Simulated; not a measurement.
## hcp Ti(0001) / hcp Zr(0001) interface: specific resistance

Aim: the specific resistance of the hcp Ti(0001) / hcp Zr(0001) interface.

Program: an electronic-structure code. Level of theory: plane-wave DFT, PBE, PAW files; ballistic transport by layer matching (Landauer), zero bias; PAW set soft_1, in the first sound run; inputs show where later runs differ. Results are calculated unless marked as measured.

## (1) The starting structure

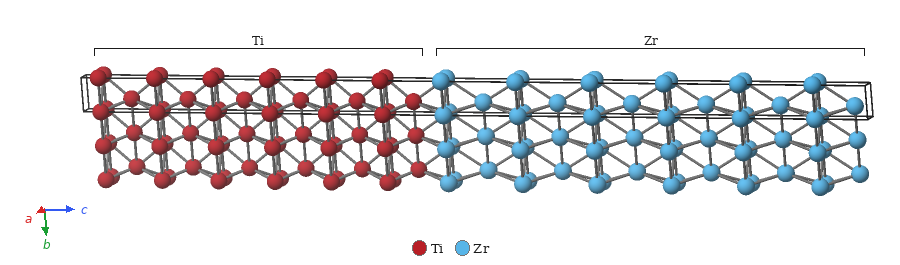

Start, viewed from the side, with the c axis across the page; titanium red, zirconium blue. 1×3×1 cells are drawn. Some periodic images of atoms are drawn too.

The cell holds 24 atoms: 12 Ti and 12 Zr. Its edges and angles: a = 3.091 Å, b = 3.091 Å, c = 59.373 Å, α = 90.0°, β = 90.0°, γ = 120.0°. It derives from Ti and Zr. Regions: Ti, 12 atoms (12 Ti); Zr, 12 atoms (12 Zr). The structure's axis is c.

## (2) Transmission: PBE

Both metals share one in-plane lattice, the mean of the two, each at its own atomic volume. The two leads are named in the middle of each metal, so that only one of the cell's two interfaces is crossed. The mesh across the current, 46×46, is finer than the density's, because channels open and close sharply across the zone. Energies from -0.27 to 0.27 eV in steps of 0.036 eV cover the slope of the Fermi function at 300 K, so the program can form a conductance.

Input file input.yaml:

```yaml
crystal:
  lattice:
    - [3.091, 0.0, 0.0]
    - [-1.5455, 2.6768845231, 0.0]
    - [0.0, 0.0, 59.3731152316]
  atoms:
    - { symbol: Ti, position: [0.0, 0.0, 0.0168426399] }
    - { symbol: Ti, position: [0.3333333333, 0.6666666667, 0.0527868111] }
    - { symbol: Ti, position: [0.0, 0.0, 0.0887309823] }
    - { symbol: Ti, position: [0.3333333333, 0.6666666667, 0.1246751535] }
    - { symbol: Ti, position: [0.0, 0.0, 0.1606193247] }
    - { symbol: Ti, position: [0.3333333333, 0.6666666667, 0.1965634959] }
    - { symbol: Ti, position: [0.0, 0.0, 0.2325076671] }
    - { symbol: Ti, position: [0.3333333333, 0.6666666667, 0.2684518383] }
    - { symbol: Ti, position: [0.0, 0.0, 0.3043960095] }
    - { symbol: Ti, position: [0.3333333333, 0.6666666667, 0.3403401806] }
    - { symbol: Ti, position: [0.0, 0.0, 0.3762843518] }
    - { symbol: Ti, position: [0.3333333333, 0.6666666667, 0.412228523] }
    - { symbol: Zr, position: [0.0, 0.0, 0.4538951897] }
    - { symbol: Zr, position: [0.3333333333, 0.6666666667, 0.5012843518] }
    - { symbol: Zr, position: [0.0, 0.0, 0.548673514] }
    - { symbol: Zr, position: [0.3333333333, 0.6666666667, 0.5960626761] }
    - { symbol: Zr, position: [0.0, 0.0, 0.6434518383] }
    - { symbol: Zr, position: [0.3333333333, 0.6666666667, 0.6908410004] }
    - { symbol: Zr, position: [0.0, 0.0, 0.7382301625] }
    - { symbol: Zr, position: [0.3333333333, 0.6666666667, 0.7856193247] }
    - { symbol: Zr, position: [0.0, 0.0, 0.8330084868] }
    - { symbol: Zr, position: [0.3333333333, 0.6666666667, 0.880397649] }
    - { symbol: Zr, position: [0.0, 0.0, 0.9277868111] }
    - { symbol: Zr, position: [0.3333333333, 0.6666666667, 0.9751759732] }
kpoints:
  mp_grid: { grid: [14, 14, 1] }
hamiltonian:
  xc: pbe
  pseudopotentials: { kind: paw, paw: { folder: soft_1 } }
scf:
  occupations: { method: fermi_dirac, width: 0.1 }
output:
  transmission:
    leads: [[5, 7], [17, 19]]
    kmesh: [46, 46]
    e_range: [-0.27, 0.27]
    de: 0.036
  write_potential: true
  write_density: true
  volumetric_format: npy
  elf: true
```

Command:

```console
$ dft run input.yaml --threads 4 --pin off --max-ram 15360MiB --backend cpu --events-out ev --progress --plain --runs-dir out
```

Numbers of over 12 decimals in the logs are rounded to 6 here.

What it wrote:

```text
Engine: dft, aarch64-unknown-linux-gnu
Pseudopotentials: kind: paw
Pseudopotential: Ti, paw, valence charge 12, recommended cutoff 420 eV (normal), soft_1/Ti.paw
Pseudopotential: Zr, paw, valence charge 12, recommended cutoff 420 eV (normal), soft_1/Zr.paw
Functional definition: PBE
  parameter kappa = 0.804
  parameter beta = 0.066725
  exchange = pbe_x(kappa = kappa, mu = beta*pi^2/3)
  correlation = pbe_c(beta = beta)
Crystal: 24 atoms, lattice volume = 491.268 Å³
Basis set: ecut = 420 eV, 9535 PW (Γ)
Bands: 173, of which v1, the nominal top of the filled ones, is band 144 counted from 1 (143 counted from 0)
Symmetry: 12 space group operations
Space group: P-3m1 (ITA 164), of the structure as read, at distance tolerance 7.9e-5 Å
k-points: 24 of 196
Non-local potential: Ti, projectors of the file, l = 0: 3, l = 1: 2, l = 2: 3, l = 3: 1
Non-local potential: Zr, projectors of the file, l = 0: 3, l = 1: 2, l = 2: 2, l = 3: 1
PAW form: soft (Blöchl's): semilocal exchange-correlation on the pseudo side does not see the compensation charge
PAW one-centre angular grid: Ti, 590 points (default); XC on 64 Gauss nodes
PAW one-centre angular grid: Zr, 590 points (default); XC on 64 Gauss nodes
Initial density: superposition of atomic densities (chi_scale 0.1, normalization cell, long waves of neutral atoms (reshape's long-wave potential 39.92 eV rms, cloud 3.35 Å wide))
Initial wavefunctions: pseudopotential atomic-orbital guess
Functional: x = pbe(κ = 0.804, μ = 0.219515), c = pbe(β = 0.066725)
SCF iter   1: F=—  HF=-80205.982969 eV  |F-HF|=—  |Δ(HF+E_count)|=         —  Δρ=5.23e-2  dr2=1.18e2  ethr=3.10e-3  ⟨swp⟩=7.7  Hψ=15580  notcnv=0
preconditioner: auto → Kerker (q_TF=auto, 2.496 Å⁻¹)  [metal: Δε(μ)=0.004 eV  Ē_g=2.591 eV  σ=0.100 eV  W_gap=0.01  n_scr=148 (ndim 8)  ℏωp=16.4 eV  f_vac=0.000  D(μ)=26.46/eV (n_scr^D=292)]
SCF iter   2: F=—  HF=-80202.397126 eV  |F-HF|=—  |Δ(HF+E_count)|=    3.59e0  Δρ=2.52e-2  dr2=4.72e1  ethr=3.10e-3  ⟨swp⟩=3.0  Hψ=6645  notcnv=0
SCF iter   3: F=—  HF=-80201.334940 eV  |F-HF|=—  |Δ(HF+E_count)|=    1.06e0  Δρ=7.82e-3  dr2=1.27e1  ethr=3.10e-3  ⟨swp⟩=4.5  Hψ=8592  notcnv=0  defer=1
SCF iter   4: F=—  HF=-80201.306976 eV  |F-HF|=—  |Δ(HF+E_count)|=   2.80e-2  Δρ=3.62e-3  dr2=1.17e0  ethr=3.10e-3  ⟨swp⟩=2.8  Hψ=4874  notcnv=0
SCF iter   5: F=—  HF=-80201.298062 eV  |F-HF|=—  |Δ(HF+E_count)|=   8.91e-3  Δρ=7.11e-4  dr2=3.75e-2  ethr=4.06e-4  ⟨swp⟩=2.4  Hψ=4617  notcnv=0
SCF iter   6: F=—  HF=-80201.297932 eV  |F-HF|=—  |Δ(HF+E_count)|=   1.29e-4  Δρ=1.08e-4  dr2=6.98e-4  ethr=1.30e-5  ⟨swp⟩=1.2  Hψ=4283  notcnv=0
SCF iter   7: F=—  HF=-80201.297945 eV  |F-HF|=—  |Δ(HF+E_count)|=   1.31e-5  Δρ=3.72e-5  dr2=1.68e-4  ethr=2.42e-7  ⟨swp⟩=1.7  Hψ=4490  notcnv=0
SCF iter   8: F=—  HF=-80201.297957 eV  |F-HF|=—  |Δ(HF+E_count)|=   1.23e-5  Δρ=1.06e-5  dr2=5.43e-6  ethr=5.82e-8  ⟨swp⟩=1.2  Hψ=4157  notcnv=0
SCF iter   9: F=—  HF=-80201.297807 eV  |F-HF|=—  |Δ(HF+E_count)|=   1.50e-4  Δρ=3.93e-6  dr2=6.07e-7  ethr=1.88e-9  ⟨swp⟩=2.4  Hψ=6378  notcnv=0
SCF iter  10: F=-80201.297807 eV  HF=-80201.297807 eV  |F-HF|=1.76e-8  |Δ(HF+E_count)|=   4.77e-9  Δρ=1.36e-6  dr2=1.96e-8  ethr=3.47e-11  ⟨swp⟩=8.0  Hψ=11128  notcnv=0
SCF 1 converged in 10 iterations: F = -80201.297807 eV  dr2 = 1.96e-8
  greatest PAW one-centre occupation: 0.999 electrons in one spin orbital (limit 2), on the Ti atom at site 11 (counted from 0), in its partial waves of l = 0
transmission: 1040 of 10400 steps passed
transmission: 2080 of 10400 steps passed
[...]
transmission: 10400 of 10400 steps passed
SCF converged after 10 iterations
Free energy (F): -80201.297807 eV
Harris-Foulkes:  -80201.297807 eV  (|F-HF|=1.76e-8)
Internal energy: -80200.319839 eV  (E = F + TS)
E sigma→0 (E₀):  -80200.808823 eV
Entropy (-TS):   -0.977968 eV (-40.749 meV/atom)
Fermi energy:    13.481410 eV
--- Per-component energies (eV) ---
  E_band       = -3090.729858
  E_kinetic    = 7162.733906
  E_local      = -60021.872287  (includes V_loc(G=0)·N_el)
  E_nonlocal   = 1631.266757
  E_hartree    = 27645.367991
  E_xc         = -3247.004843
  E_vxc        = -3934.934576  (∫ρ·V_xc dr)
  E_paw        = -48073.559145  (= ΣΔE_a)
  E_vpaw       = -3218.636964  (= ΣTr[D̂ρ^β])
  E_aug_tail   = -0.001174  (compensation charges beyond the density's cutoff)
  E_ewald      = -5297.251046
  E_smearing   = -0.977968  (= −TS)
  E_closure    = -0.000000  (closes the sum)
  Σ components = -80201.297807   (vs F -80201.297807, Δ=0.00e0)
--- Band table (eV; the first three rows and the last of 24) ---
  k-point 0: bands = [... 140 lower, 13.8736, 13.8736, 13.8767, 13.8767, 13.8852, 14.0364, 14.0364, 14.0452, ... 25 higher]
  k-point 1: bands = [... 140 lower, 13.7953, 13.7974, 13.8011, 13.8849, 13.9217, 13.9264, 13.9371, 14.0050, ... 25 higher]
  k-point 2: bands = [... 140 lower, 13.6502, 13.7000, 13.8018, 13.8310, 13.8378, 13.8505, 13.8536, 13.9244, ... 25 higher]
  k-point 23: bands = [... 140 lower, 12.7154, 12.7212, 12.7857, 12.8949, 13.3318, 13.3329, 13.4289, 13.4325, ... 25 higher]
--- Transmission ---
  basis      : 73 plane waves across, 52 finite elements along
  points     : 200, standing for a mesh of 46 x 46
  filling    : by the input's occupations and mesh, since the crystals that have channels conduct as metals do. If one of these is a semiconductor, that mesh has misplaced its level
  energies   : 16 from -0.270000 to 0.270000 eV about the Fermi level, 0.036000 eV apart; the leads are filled to 0.000000 eV, and channels, transmission and decay are at 0.018000 eV
  crystal 0  : Ti2, at the sites [5, 7], period 4.2682 Å, over 25.61 Å; its Hamiltonian steps by up to 4.1 meV
    offset         : up to 0.0000 Å between an atom of the period and one for which it stands
    filled         : 45.7 meV under the level at which it is neutral
    channels       : 6.252363e-1 a spin
    conductance    : 5.7087e14 S/m² at 300 K; may be off by some 0.0 % by where its bands' edges are placed, 3.0 % from the k-mesh, 16.6 % from the distance to neutral
    slowest decay  : 0.0087 /Å at (0.3261, 0.1739)
  crystal 1  : Zr2, at the sites [17, 19], period 5.6273 Å, over 33.76 Å; its Hamiltonian steps by up to 0.4 meV
    offset         : up to 0.0000 Å between an atom of the period and one for which it stands
    filled         : 25.1 meV under the level at which it is neutral
    channels       : 7.282609e-1 a spin
    conductance    : 6.8120e14 S/m² at 300 K; may be off by some 0.0 % by where its bands' edges are placed, 3.0 % from the k-mesh, 2.4 % from the distance to neutral
    slowest decay  : 0.0012 /Å at (0.1957, 0.0435)
  junction   : crystal 0 to crystal 1, 13.44 to 39.61 Å
    transmission   : 2.226464e-1 a spin
    conductance    : 2.0098e14 S/m² at 300 K (1.9512e14 on every other point, 2.0160e14 on every other energy)
    error estimate : 0.3 % from the energy spacing and 3.6 % from band edges of the leads and from resonances (wavevectors taken as independent; lower de), 6.8 % from the k-mesh, 8.3 % from the steps of its leads' Hamiltonians or their offsets (lay more layers), 7.1 % from the distance to neutral
    resistance     : 3.3671e-3 Ω µm² beyond half of each lead's own
```

It took 7.3 min on 4 threads of Arm Neoverse V1, shared host; peak memory 2.8 GiB; 19 min of CPU time.

This step gave:

| Item | Value |
| --- | --- |
| free energy | -80201.2978 eV |
| energy at zero smearing | -80200.8088 eV |
| Fermi energy | 13.48 eV |
| cell area | 8.274 Å² |
| step of the lead's potential | 4.1 meV |
| ballistic conductance of the lead | 5.71e14 S/m² |
| estimated errors of the lead's conductance | 0, 3, 16.6 % (band edges, k-mesh, distance from neutral) |
| lead conductance per cell | 0.6096 G₀ |
| step of the upper lead's potential | 0.4 meV |
| ballistic conductance of the upper lead | 6.81e14 S/m² |
| conductance of the junction | 2.01e14 S/m² |
| junction conductance per cell | 0.2146 G₀ |
| estimated errors of the junction's conductance | 0.3, 3.6, 6.8, 8.3, 7.1 % (energy step, band edges, k-mesh, leads' steps, distance from neutral) |
| area resistance that the stack adds (contact term taken off, spin by spin) | 3.367 fΩ m² |

Per spin. Transmission, zone mean against energy, zero at the Fermi level:

| energy (eV) | transmission, zone mean |
| --- | --- |
| -0.270 | 0.104 |
| -0.234 | 0.0849 |
| -0.198 | 0.0966 |
| -0.162 | 0.130 |
| -0.126 | 0.154 |
| -0.090 | 0.160 |
| -0.054 | 0.191 |
| -0.018 | 0.215 |
| 0.018 | 0.223 |
| 0.054 | 0.240 |
| 0.090 | 0.242 |
| 0.126 | 0.244 |
| 0.162 | 0.247 |
| 0.198 | 0.259 |
| 0.234 | 0.278 |
| 0.270 | 0.314 |

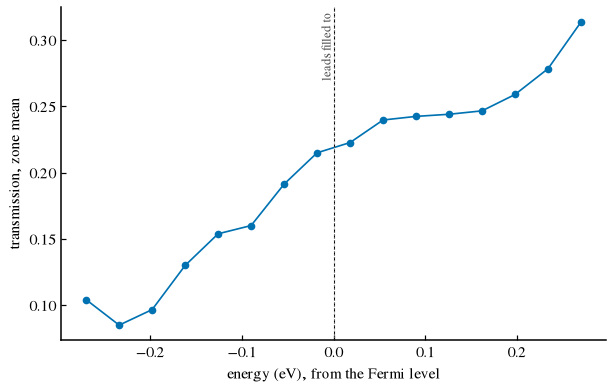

Transmission, zone mean against energy.

Per spin. The open channels, zone mean by energy, zero at the Fermi level:

| energy (eV) | lead | upper lead |
| --- | --- | --- |
| -0.270 | 0.343 | 0.805 |
| -0.234 | 0.292 | 0.771 |
| -0.198 | 0.391 | 0.737 |
| -0.162 | 0.448 | 0.691 |
| -0.126 | 0.445 | 0.691 |
| -0.090 | 0.479 | 0.640 |
| -0.054 | 0.496 | 0.646 |
| -0.018 | 0.563 | 0.725 |
| 0.018 | 0.625 | 0.728 |
| 0.054 | 0.739 | 0.773 |
| 0.090 | 0.835 | 0.756 |
| 0.126 | 0.914 | 0.827 |
| 0.162 | 1.05 | 0.938 |
| 0.198 | 1.13 | 0.983 |
| 0.234 | 1.17 | 1.02 |
| 0.270 | 1.15 | 1.12 |

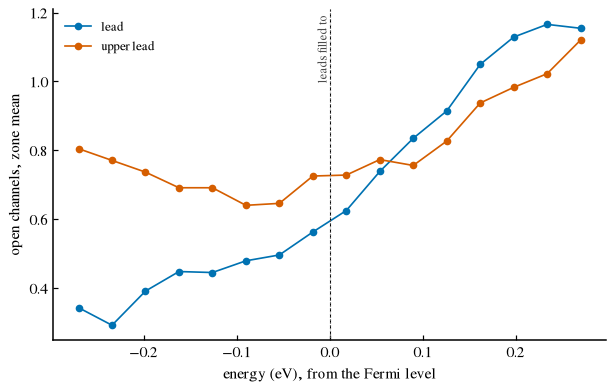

Open channels, zone mean against energy.

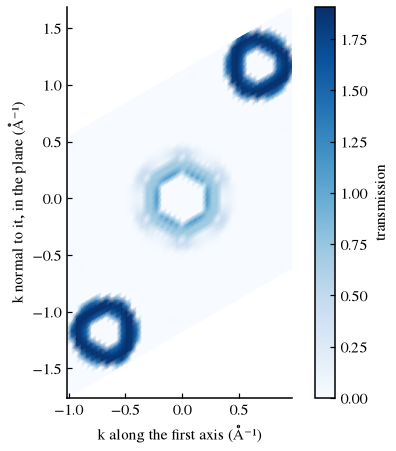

Transmission over k1 and k2. At -0.0180 eV from the Fermi level (the log's summary may quote the solved energy on the other side of it).

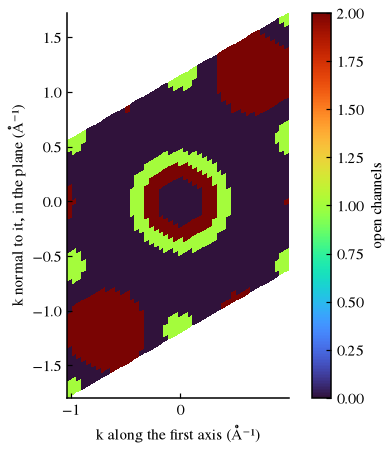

Open channels over k1 and k2. At -0.0180 eV from the Fermi level (the log's summary may quote the solved energy on the other side of it).

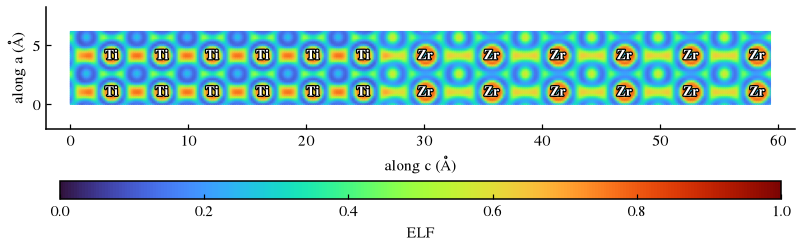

ELF in the ca plane at fractional y = 0.667, with atoms of Ti and Zr within 0.2 Å of it. It is the smooth field of the valence electrons, not physical close to the nuclei.

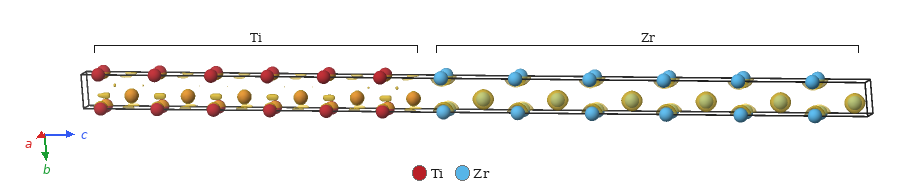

Surface of ELF = 0.72.

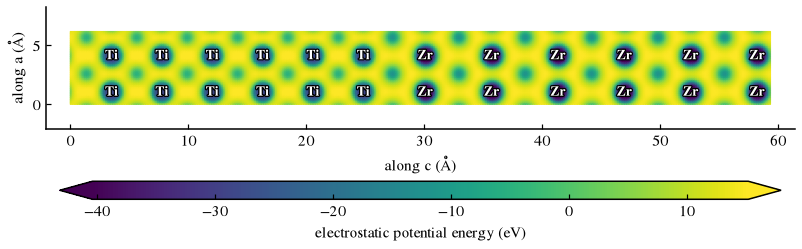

Electrostatic potential energy in the ca plane at fractional y = 0.667, with atoms of Ti and Zr within 0.2 Å of it. With pseudopotentials it is smooth inside the atoms' cores, unlike the true potential.

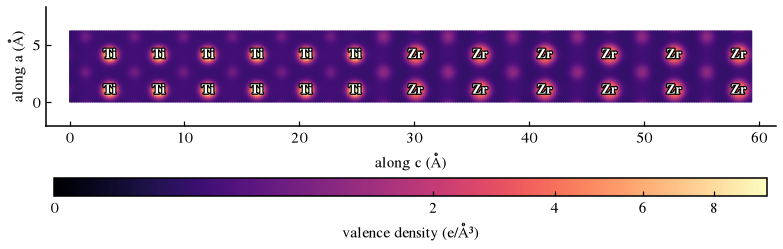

Valence density in the ca plane at fractional y = 0.667, with atoms of Ti and Zr within 0.2 Å of it. It is the smooth field of the valence electrons, not physical close to the nuclei. The colour scale is stretched toward low values.

The larger of the two leads' potential steps is 4.1 meV from period to period, small in itself. The program estimates the junction's conductance to 6.8 % from the k-mesh, 7.1 % from the leads' distance from neutral and 8.3 % from their steps.

## (3) Resistance: PBE

This step: plane-wave DFT, PBE, PAW files; ballistic transport by layer matching (Landauer), zero bias; specific resistance of one interface, 1/T less the mean of the leads' 1/N; PAW set soft_1.

This step gave:

* area resistance: 3.293 fΩ m²
* T over the leads' mean channel count: 0.3280
* twice the interface resistance (2AR, or 2AR* for magnets): 6.587 fΩ m²

Twice the interface resistance is 6.59 fΩ m² here.

By hand, with T and the leads' channels N averaged over the energies near the Fermi level: RA = A (h/2e²)(1/T − ½[1/N₁ + 1/N₂]) = 8.274×10⁻²⁰ m² × 12 906 Ω × (1/0.2171 − ½[1/0.6057 + 1/0.7182]) = 3.29 fΩ m².

## (4) Transmission: PBE, coarse mesh, least span asked of the mesh across the current 40 Å

The same cell on a mesh a third as fine shows what a quick run would give. To save time only the energies from -0.06 to 0.06 eV are solved. The mesh is 16×16 and the cutoff, the files' own for this level, 420 eV.

This step: plane-wave DFT, PBE, PAW files; ballistic transport by layer matching (Landauer), zero bias; PAW set soft_1.

input.yaml: that of step 2 with these lines changed.

```diff
@@ -40,5 +40,5 @@
     leads: [[5, 7], [17, 19]]
-    kmesh: [46, 46]
-    e_range: [-0.27, 0.27]
-    de: 0.036
+    kmesh: [16, 16]
+    e_range: [-0.06, 0.06]
+    de: 0.04
   write_potential: true
@@ -46,2 +46 @@
   volumetric_format: npy
-  elf: true
```

What it wrote:

```text
[...]
Crystal: 24 atoms, lattice volume = 491.268 Å³
Basis set: ecut = 420 eV, 9535 PW (Γ)
Bands: 173, of which v1, the nominal top of the filled ones, is band 144 counted from 1 (143 counted from 0)
Symmetry: 12 space group operations
[...]
k-points: 24 of 196
[...]
SCF iter   1: F=—  HF=-80205.982969 eV  |F-HF|=—  |Δ(HF+E_count)|=         —  Δρ=5.23e-2  dr2=1.18e2  ethr=3.10e-3  ⟨swp⟩=7.7  Hψ=15580  notcnv=0
[...]
SCF iter  10: F=-80201.297807 eV  HF=-80201.297807 eV  |F-HF|=1.76e-8  |Δ(HF+E_count)|=   4.77e-9  Δρ=1.36e-6  dr2=1.96e-8  ethr=3.47e-11  ⟨swp⟩=8.0  Hψ=11128  notcnv=0
SCF 1 converged in 10 iterations: F = -80201.297807 eV  dr2 = 1.96e-8
[...]
transmission: 156 of 1560 steps passed
transmission: 312 of 1560 steps passed
[...]
transmission: 1560 of 1560 steps passed
SCF converged after 10 iterations
Free energy (F): -80201.297807 eV
[...]
Internal energy: -80200.319839 eV  (E = F + TS)
E sigma→0 (E₀):  -80200.808823 eV
Entropy (-TS):   -0.977968 eV (-40.749 meV/atom)
Fermi energy:    13.481410 eV
[...]
--- Band table (eV; the first three rows and the last of 24) ---
  k-point 0: bands = [... 140 lower, 13.8736, 13.8736, 13.8767, 13.8767, 13.8852, 14.0364, 14.0364, 14.0452, ... 25 higher]
  k-point 1: bands = [... 140 lower, 13.7953, 13.7974, 13.8011, 13.8849, 13.9217, 13.9264, 13.9371, 14.0050, ... 25 higher]
  k-point 2: bands = [... 140 lower, 13.6502, 13.7000, 13.8018, 13.8310, 13.8378, 13.8505, 13.8536, 13.9244, ... 25 higher]
  k-point 23: bands = [... 140 lower, 12.7154, 12.7212, 12.7857, 12.8949, 13.3318, 13.3329, 13.4289, 13.4325, ... 25 higher]
--- Transmission ---
  basis      : 73 plane waves across, 52 finite elements along
  points     : 30, standing for a mesh of 16 x 16
[...]
channels       : 6.445312e-1 a spin
    conductance    : none, the energies end too early or step too widely for 300 K: set another output.transmission.e_range or a lower de, or, where they end at an eighth of basis.ecutwfc, a higher one
    slowest decay  : 0.0339 /Å at (0.4375, 0.0000)
[...]
channels       : 6.289062e-1 a spin
[...]
slowest decay  : 0.0025 /Å at (0.3750, 0.0625)
  junction   : crystal 0 to crystal 1, 13.44 to 39.61 Å
    transmission   : 1.847865e-1 a spin
[...]
```

It took 59 s on 4 threads; peak memory 2.8 GiB; 3.8 min of CPU time.

The run finished; it serves as a test, and its numbers are not taken as the result.

## (5) Resistance: PBE, coarse mesh

This step: plane-wave DFT, PBE, PAW files; ballistic transport by layer matching (Landauer), zero bias; specific resistance of one interface, 1/T less the mean of the leads' 1/N; PAW set soft_1.

Numbers from this step:

* area resistance: 3.982 fΩ m²
* T over the leads' mean channel count: 0.2866
* twice the interface resistance (2AR, or 2AR* for magnets): 7.964 fΩ m²

Twice the interface resistance is 7.96 fΩ m² here, against 6.59 in the first run; 28.7 % of the two leads' mean channel count pass, 32.8 % before.

(Continued in part 2 of 3.)

[Logs are printed without paths, hosts, clocks, repeated set-up lines and the standing remarks that a program may print on its own settings, such as how far it seeks lower states.]

[Hosts, paths, dates, database ids (printed as entryN), source tags and the programs' standing remarks are cut or masked in the printed files.]
